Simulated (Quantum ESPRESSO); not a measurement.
## CoRu with and without spin polarisation

Wanted: the size of the moments of CoRu in the parallel state.

Main program and level: Quantum ESPRESSO 7.5; PBE; plane waves with GBRV 1.5 PBE potentials, no spin-orbit coupling.

### Step 1. Starting point

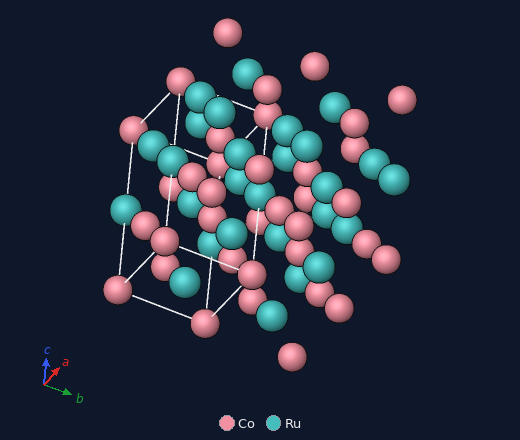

The starting structure, seen from a free direction (cobalt pink, ruthenium teal). 2×2×1 cells are drawn. Some periodic images of atoms are drawn too.

The cell was typed by rule, not taken from a database of measured structures.

### Step 2. Run 1, typed as ferro ++++

The signs are those of the starting moments on the seeded atoms, the atoms that are given a moment.

pw.in reads:

```
&CONTROL
  calculation = 'scf'
  prefix = 'pwscf'
  outdir = './tmp'
  pseudo_dir = './pseudo'
  disk_io = 'nowf'
/
&SYSTEM
  ibrav = 0
  celldm(1) = 8
  nat = 8
  ntyp = 2
  ecutwfc = 40
  ecutrho = 280
  nbnd = 85
  occupations = 'smearing'
  smearing = 'fd'
  degauss = 0.00367493
  nspin = 2
  starting_magnetization(1) = 0.1
  starting_magnetization(2) = 0
/
&ELECTRONS
  conv_thr = 1.6d-08
  electron_maxstep = 150
  mixing_beta = 0.3
/
ATOMIC_SPECIES
Co     58.9332 co_pbe_v1.2.uspp.F.UPF
Ru    101.0700 ru_pbe_v1.2.uspp.F.UPF
CELL_PARAMETERS alat
   0.8710456355697    0.0000000000000    0.0000000000000
   0.0000000000000    0.8710456355697    0.0000000000000
   0.0000000000000    0.0000000000000    1.7420912711394
ATOMIC_POSITIONS crystal
Co      0.0000000000    0.0000000000    0.0000000000
Ru      0.5000000000    0.5000000000    0.0000000000
Co      0.5000000000    0.0000000000    0.2500000000
Co      0.0000000000    0.5000000000    0.2500000000
Ru      0.0000000000    0.0000000000    0.5000000000
Ru      0.5000000000    0.5000000000    0.5000000000
Ru      0.5000000000    0.0000000000    0.7500000000
Co      0.0000000000    0.5000000000    0.7500000000
K_POINTS automatic
9 9 5 0 0 0
```

Launch:

```bash
$ OMP_NUM_THREADS=1 mpirun -n 4 pw.x -nk 4 -in pw.in > pw.out
```

What it wrote:

```text
Program PWSCF v.7.5 starts

     Message from routine setup:
     using ibrav=0 with symmetry is DISCOURAGED, use correct ibrav instead

     K-points division:     npool     =       4
     Subspace diagonalization in iterative solution of the eigenvalue problem:

     G-vector sticks info
     --------------------
     sticks:   dense  smooth     PW     G-vecs:    dense   smooth      PW
     Sum        1085     613    185                53671    23037    3751

     Using Slab Decomposition

     bravais-lattice index     =            0
     lattice parameter (alat)  =       8.0000  a.u.
     unit-cell volume          =     676.7413 (a.u.)^3
     number of atoms/cell      =            8
     number of atomic types    =            2
     number of electrons       =       132.00
     number of Kohn-Sham states=           85
     kinetic-energy cutoff     =      40.0000  Ry
     charge density cutoff     =     280.0000  Ry
     scf convergence threshold =      1.6E-08
     mixing beta               =       0.3000
     number of iterations used =            8  plain     mixing
     Exchange-correlation= SLA  PW   PBE  PBE
                           (   1   4   3   4   0   0   0)

     celldm(1)=   8.000000  celldm(2)=   0.000000  celldm(3)=   0.000000
     celldm(4)=   0.000000  celldm(5)=   0.000000  celldm(6)=   0.000000

     crystal axes: (cart. coord. in units of alat)
               a(1) = (   0.871046   0.000000   0.000000 )
               a(2) = (   0.000000   0.871046   0.000000 )
               a(3) = (   0.000000   0.000000   1.742091 )

     reciprocal axes: (cart. coord. in units 2 pi/alat)
               b(1) = (  1.148045  0.000000  0.000000 )
               b(2) = (  0.000000  1.148045  0.000000 )
               b(3) = (  0.000000  0.000000  0.574023 )

     PseudoPot. # 1 for Co read from file:
     co_pbe_v1.2.uspp.F.UPF
     Pseudo is Ultrasoft + core correction, Zval = 17.0
     Generated by new atomic code, or converted to UPF format
     Using radial grid of  863 points,  6 beta functions with:
                l(1) =   0
                l(2) =   0
                l(3) =   1
                l(4) =   1
                l(5) =   2
                l(6) =   2
     Q(r) pseudized with  8 coefficients,  rinner =    1.200   1.200   1.200
                                                       1.200   1.200

     PseudoPot. # 2 for Ru read from file:
     ru_pbe_v1.2.uspp.F.UPF
     Pseudo is Ultrasoft + core correction, Zval = 16.0
     Generated by new atomic code, or converted to UPF format
     Using radial grid of  967 points,  6 beta functions with:
                l(1) =   0
                l(2) =   0
                l(3) =   1
                l(4) =   1
                l(5) =   2
                l(6) =   2
     Q(r) pseudized with  8 coefficients,  rinner =    1.300   1.300   1.300
                                                       1.300   1.300

     atomic species   valence    mass     pseudopotential
     Co               17.00    58.93320     Co( 1.00)
     Ru               16.00   101.07000     Ru( 1.00)

     Starting magnetic structure
     atomic species   magnetization
     Co              0.100
     Ru              0.000

      4 Sym. Ops. (no inversion) found

   Cartesian axes

     site n.     atom                  positions (alat units)
         1        Co     tau(   1) = (   0.0000000   0.0000000   0.0000000  )
         2        Ru     tau(   2) = (   0.4355228   0.4355228   0.0000000  )
         3        Co     tau(   3) = (   0.4355228   0.0000000   0.4355228  )
         4        Co     tau(   4) = (   0.0000000   0.4355228   0.4355228  )
         5        Ru     tau(   5) = (   0.0000000   0.0000000   0.8710456  )
         6        Ru     tau(   6) = (   0.4355228   0.4355228   0.8710456  )
         7        Ru     tau(   7) = (   0.4355228   0.0000000   1.3065685  )
         8        Co     tau(   8) = (   0.0000000   0.4355228   1.3065685  )

     number of k points=    75  Fermi-Dirac smearing, width (Ry)=  0.0037
                       cart. coord. in units 2pi/alat
        k(    1) = (   0.0000000   0.0000000   0.0000000), wk =   0.0024691
        k(    2) = (   0.0000000   0.0000000   0.1148045), wk =   0.0049383
        k(    3) = (   0.0000000   0.0000000   0.2296091), wk =   0.0049383
        k(    4) = (   0.0000000   0.1275606   0.0000000), wk =   0.0049383
        k(    5) = (   0.0000000   0.1275606   0.1148045), wk =   0.0098765
        [... 70 further k-points ...]

     Dense  grid:    53671 G-vectors     FFT dimensions: (  40,  40,  75)

     Smooth grid:    23037 G-vectors     FFT dimensions: (  30,  30,  60)

     Check: negative core charge=   -0.000030
     Generating pointlists ...
     new r_m :   0.2541 (alat units)  2.0325 (a.u.) for type    1
     new r_m :   0.2541 (alat units)  2.0325 (a.u.) for type    2

     Initial potential from superposition of free atoms

     starting charge     123.9999, renormalised to     132.0000

     negative rho (up, down):  1.568E-01 1.568E-01
     Starting wfcs are  104 randomized atomic wfcs

     Self-consistent Calculation

     iteration #  1     ecut=    40.00 Ry     beta= 0.30
     Davidson diagonalization with overlap
     ethr =  1.00E-02,  avg # of iterations =  2.6

     negative rho (up, down):  1.516E-01 1.518E-01

     total energy              =   -1940.54023414 Ry
     estimated scf accuracy    <      89.64340501 Ry

     total magnetization       =     2.83 Bohr mag/cell
     absolute magnetization    =     2.97 Bohr mag/cell

     iteration #  2     ecut=    40.00 Ry     beta= 0.30
     Davidson diagonalization with overlap
     ethr =  1.00E-02,  avg # of iterations =  3.0

     negative rho (up, down):  1.529E-01 1.530E-01

     total energy              =   -1956.42880339 Ry
     estimated scf accuracy    <     244.91576991 Ry

     total magnetization       =     0.38 Bohr mag/cell
     absolute magnetization    =     0.43 Bohr mag/cell

     iteration #  3     ecut=    40.00 Ry     beta= 0.30
     Davidson diagonalization with overlap
     ethr =  1.00E-02,  avg # of iterations =  4.1

     negative rho (up, down):  1.532E-01 1.534E-01

     total energy              =   -1968.19104114 Ry
     estimated scf accuracy    <      44.18194796 Ry

     total magnetization       =     1.04 Bohr mag/cell
     absolute magnetization    =     1.45 Bohr mag/cell

     [... further iterations left out ...]

     iteration # 75     ecut=    40.00 Ry     beta= 0.30
     Davidson diagonalization with overlap
     ethr =  1.99E-11,  avg # of iterations =  2.0

     negative rho (up, down):  1.526E-01 1.539E-01

     total energy              =   -1970.88326366 Ry
     estimated scf accuracy    <       0.00000002 Ry

     total magnetization       =     4.14 Bohr mag/cell
     absolute magnetization    =     5.52 Bohr mag/cell

     iteration # 76     ecut=    40.00 Ry     beta= 0.30
     Davidson diagonalization with overlap
     ethr =  1.70E-11,  avg # of iterations =  1.2

     negative rho (up, down):  1.526E-01 1.539E-01

     total energy              =   -1970.88326366 Ry
     estimated scf accuracy    <       0.00000012 Ry

     total magnetization       =     4.14 Bohr mag/cell
     absolute magnetization    =     5.52 Bohr mag/cell

     iteration # 77     ecut=    40.00 Ry     beta= 0.30
     Davidson diagonalization with overlap
     ethr =  1.70E-11,  avg # of iterations =  1.1

     negative rho (up, down):  1.526E-01 1.539E-01

     total energy              =   -1970.88326367 Ry
     estimated scf accuracy    <       0.00000003 Ry

     total magnetization       =     4.13 Bohr mag/cell
     absolute magnetization    =     5.52 Bohr mag/cell

     iteration # 78     ecut=    40.00 Ry     beta= 0.30
     Davidson diagonalization with overlap
     ethr =  1.70E-11,  avg # of iterations =  1.5

     negative rho (up, down):  1.526E-01 1.539E-01

     Magnetic moment per site  (integrated on atomic sphere of radius R)
     atom   1 (R=0.254)  charge= 15.8281  magn=  1.4469
     atom   2 (R=0.254)  charge= 13.7649  magn=  0.3494
     atom   3 (R=0.254)  charge= 15.8272  magn=  1.5278
     atom   4 (R=0.254)  charge= 15.8375  magn=  1.3335
     atom   5 (R=0.254)  charge= 13.8266  magn= -0.0554
     atom   6 (R=0.254)  charge= 13.8369  magn=  0.0954
     atom   7 (R=0.254)  charge= 13.8223  magn= -0.0753
     atom   8 (R=0.254)  charge= 15.9341  magn= -0.3102

     End of self-consistent calculation

     Number of k-points >= 100: set verbosity='high' to print the bands.

     the Fermi energy is    20.7292 ev

!    total energy              =   -1970.88326367 Ry
     estimated scf accuracy    <          5.6E-09 Ry
     smearing contrib. (-TS)   =      -0.00679518 Ry
     internal energy E=F+TS    =   -1970.87646849 Ry

     The total energy is F=E-TS. E is the sum of the following terms:
     one-electron contribution =    -787.07768623 Ry
     hartree contribution      =     483.91413375 Ry
     xc contribution           =    -234.25490421 Ry
     ewald contribution        =   -1433.45801179 Ry

     total magnetization       =     4.13 Bohr mag/cell
     absolute magnetization    =     5.52 Bohr mag/cell

     convergence has been achieved in  78 iterations

=------------------------------------------------------------------------------=
   JOB DONE.
=------------------------------------------------------------------------------=
```

Wall time 23 min (4 MPI ranks of Intel Xeon at 2.70GHz, shared host); peak memory 1.1 GiB.

Spin moment in the atom's sphere by atom:

| atom | spin moment in the atom's sphere (μB) |
| --- | --- |
| Co1 | 1.45 |
| Ru2 | 0.35 |
| Co3 | 1.53 |
| Co4 | 1.33 |
| Ru5 | -0.06 |
| Ru6 | 0.10 |
| Ru7 | -0.08 |
| Co8 | -0.31 |

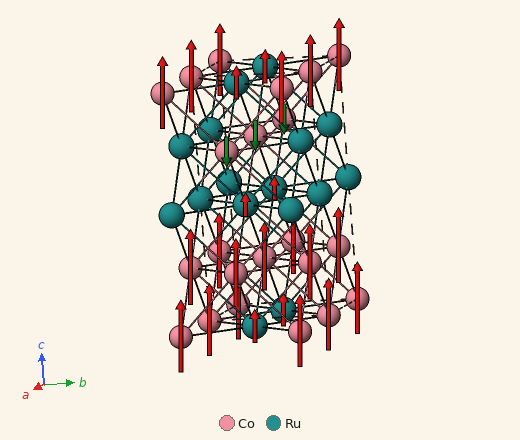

Spin moment in the atom's sphere as arrows, the longest 1.53 μB. Up and down stand for the sign. Arrows give size and sign along the axis of quantisation, drawn up and down the page. Each arrow also spans its atom, so small moments look longer than they are. The two directions have two colours. 2×1×1 cells are drawn. Some periodic images of atoms are drawn too.

Numbers from this step:

| Item | Value |
| --- | --- |
| smearing term TS | 0.09245 eV |
| magnetization | 4.135 μB |
| absolute magnetization | 5.52 μB |
| final state | ferrimagnetic |

The typed signs were not kept.

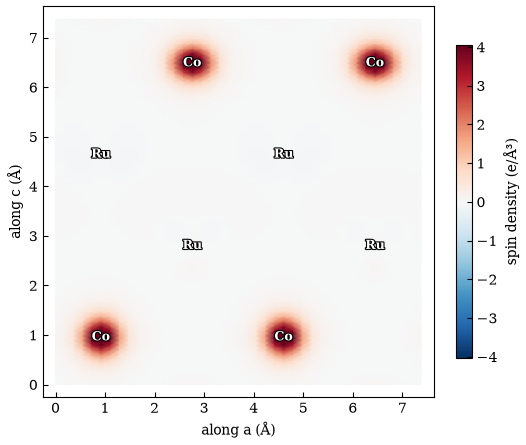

Spin density in the ac plane at fractional y = 0.000, with atoms of Co and Ru within 0.2 Å of it. The map starts off the cell's origin, so that atoms lie inside it.

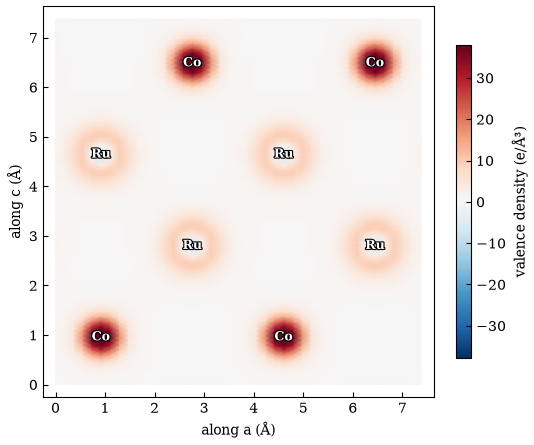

Valence density in the ac plane at fractional y = 0.000, with atoms of Co and Ru within 0.2 Å of it. It is the smooth field of the valence electrons, not physical close to the nuclei. The map starts off the cell's origin, so that atoms lie inside it.

### Step 3. Run 2, typed as no spin polarisation

pw.in, as its differences from that of step 2:

```diff
@@ -14,3 +14,3 @@
   ecutrho = 280
-  nbnd = 85
+  nbnd = 81
   occupations = 'smearing'
@@ -18,5 +18,2 @@
   degauss = 0.00367493
-  nspin = 2
-  starting_magnetization(1) = 0.1
-  starting_magnetization(2) = 0
 /
```

What it wrote:

```text
[banner, memory and clock lines left out]
Program PWSCF v.7.5 starts

     Message from routine setup:
     using ibrav=0 with symmetry is DISCOURAGED, use correct ibrav instead

     bravais-lattice index     =            0
     lattice parameter (alat)  =       8.0000  a.u.
     unit-cell volume          =     676.7413 (a.u.)^3
     number of atoms/cell      =            8
     number of atomic types    =            2
     number of electrons       =       132.00
     number of Kohn-Sham states=           81
     kinetic-energy cutoff     =      40.0000  Ry
     charge density cutoff     =     280.0000  Ry
     scf convergence threshold =      1.6E-08
     mixing beta               =       0.3000
     number of iterations used =            8  plain     mixing
     Exchange-correlation= SLA  PW   PBE  PBE
                           (   1   4   3   4   0   0   0)

     celldm(1)=   8.000000  celldm(2)=   0.000000  celldm(3)=   0.000000
     celldm(4)=   0.000000  celldm(5)=   0.000000  celldm(6)=   0.000000

     crystal axes: (cart. coord. in units of alat)
               a(1) = (   0.871046   0.000000   0.000000 )
               a(2) = (   0.000000   0.871046   0.000000 )
               a(3) = (   0.000000   0.000000   1.742091 )

     reciprocal axes: (cart. coord. in units 2 pi/alat)
               b(1) = (  1.148045  0.000000  0.000000 )
               b(2) = (  0.000000  1.148045  0.000000 )
               b(3) = (  0.000000  0.000000  0.574023 )

     PseudoPot. # 1 for Co read from file:
     co_pbe_v1.2.uspp.F.UPF
     Pseudo is Ultrasoft + core correction, Zval = 17.0

     PseudoPot. # 2 for Ru read from file:
     ru_pbe_v1.2.uspp.F.UPF
     Pseudo is Ultrasoft + core correction, Zval = 16.0

     atomic species   valence    mass     pseudopotential
     Co               17.00    58.93320     Co( 1.00)
     Ru               16.00   101.07000     Ru( 1.00)

      4 Sym. Ops. (no inversion) found

   Cartesian axes

     site n.     atom                  positions (alat units)
         1        Co     tau(   1) = (   0.0000000   0.0000000   0.0000000  )
         2        Ru     tau(   2) = (   0.4355228   0.4355228   0.0000000  )
         3        Co     tau(   3) = (   0.4355228   0.0000000   0.4355228  )
         4        Co     tau(   4) = (   0.0000000   0.4355228   0.4355228  )
         5        Ru     tau(   5) = (   0.0000000   0.0000000   0.8710456  )
         6        Ru     tau(   6) = (   0.4355228   0.4355228   0.8710456  )
         7        Ru     tau(   7) = (   0.4355228   0.0000000   1.3065685  )
         8        Co     tau(   8) = (   0.0000000   0.4355228   1.3065685  )

     number of k points=    75  Fermi-Dirac smearing, width (Ry)=  0.0037
                       cart. coord. in units 2pi/alat
        k(    1) = (   0.0000000   0.0000000   0.0000000), wk =   0.0049383
        k(    2) = (   0.0000000   0.0000000   0.1148045), wk =   0.0098765
        k(    3) = (   0.0000000   0.0000000   0.2296091), wk =   0.0098765
        k(    4) = (   0.0000000   0.1275606   0.0000000), wk =   0.0098765
        k(    5) = (   0.0000000   0.1275606   0.1148045), wk =   0.0197531
        [... 70 further k-points ...]

     Dense  grid:    53671 G-vectors     FFT dimensions: (  40,  40,  75)

     Smooth grid:    23037 G-vectors     FFT dimensions: (  30,  30,  60)

     Check: negative core charge=   -0.000030

     Initial potential from superposition of free atoms

     starting charge     123.9999, renormalised to     132.0000

     negative rho (up, down):  3.136E-01 0.000E+00
     Starting wfcs are  104 randomized atomic wfcs

     Self-consistent Calculation

     iteration #  1     ecut=    40.00 Ry     beta= 0.30
     Davidson diagonalization with overlap
     ethr =  1.00E-02,  avg # of iterations =  2.7

     negative rho (up, down):  3.033E-01 0.000E+00

     total energy              =   -1939.65027996 Ry
     estimated scf accuracy    <      91.36142329 Ry

     iteration #  2     ecut=    40.00 Ry     beta= 0.30
     Davidson diagonalization with overlap
     ethr =  1.00E-02,  avg # of iterations =  3.3

     negative rho (up, down):  3.058E-01 0.000E+00

     total energy              =   -1956.66240426 Ry
     estimated scf accuracy    <     247.72935535 Ry

     [... further iterations left out ...]

     iteration # 28     ecut=    40.00 Ry     beta= 0.30
     Davidson diagonalization with overlap
     ethr =  5.31E-11,  avg # of iterations =  1.0

     negative rho (up, down):  3.068E-01 0.000E+00

     total energy              =   -1970.86632762 Ry
     estimated scf accuracy    <       0.00000002 Ry

     iteration # 29     ecut=    40.00 Ry     beta= 0.30
     Davidson diagonalization with overlap
     ethr =  1.34E-11,  avg # of iterations =  1.0

     negative rho (up, down):  3.068E-01 0.000E+00

     End of self-consistent calculation

     [... lines left out ...]
     the Fermi energy is    20.6749 ev

!    total energy              =   -1970.86632761 Ry
     estimated scf accuracy    <          7.8E-09 Ry
     smearing contrib. (-TS)   =      -0.00820474 Ry
     internal energy E=F+TS    =   -1970.85812287 Ry

     The total energy is F=E-TS. E is the sum of the following terms:
     one-electron contribution =    -787.19305502 Ry
     hartree contribution      =     483.87363450 Ry
     xc contribution           =    -234.08069057 Ry
     ewald contribution        =   -1433.45801179 Ry

     convergence has been achieved in  29 iterations
```

The job ended after 4.4 min (4 MPI ranks; peak memory 0.76 GiB).

This step gave:

```yaml
smearing_term_ts: 0.1116 eV
final_state: non-magnetic (no spin polarisation)
```

### Step 4. Energies of the orders

An order is kept where moments of 0.15 μB or more survive with the typed signs; meshes match where a doubled cell samples the same k points as the first cell.

Ferrimagnetic means that a moment over 0.15 μB on a transition or rare-earth metal, induced ones included, opposes the net moment. Orders:

| start | final state | typed order kept | energy over the lowest (meV a seeded atom) | largest site moment (μB) | net moment (μB a cell of the first run) | mesh matched | CPU time (s) |
| --- | --- | --- | --- | --- | --- | --- | --- |
| ferro ++++ | ferrimagnetic | no | 0 | 1.528 | 4.135 | yes | 5604 |
| no spin polarisation | non-magnetic | - | 57.61 | 0 | 0 | yes | 1057 |

### Step 5. Summary of results

| Quantity | Value |
| --- | --- |
| state found | ferrimagnetic (from ferro ++++) |
| largest site moment | 1.53 μB |
| state without moments | 57.6 meV a seeded atom higher |

1 start left the typed signs, so such an energy belongs to the state reached, not the one typed. No opposed start was run, so this says nothing of the order that the crystal takes. The cell was built by rule and the atoms were not relaxed, which can move these energies.

[Logs and program files are shortened in this print: banners, set-up blocks, solver, clock and traceback lines can be left out without a mark of their own.]

[Logs are printed without paths, hosts, clocks, repeated set-up lines and the standing remarks that a program may print on its own settings, such as how far it seeks lower states.]

[Hosts, paths, dates, database ids (printed as entryN), source tags and the programs' standing remarks are cut or masked in the printed files.]

[Where a cell is said to come from a database of computed structures, the database is the Materials Project.]
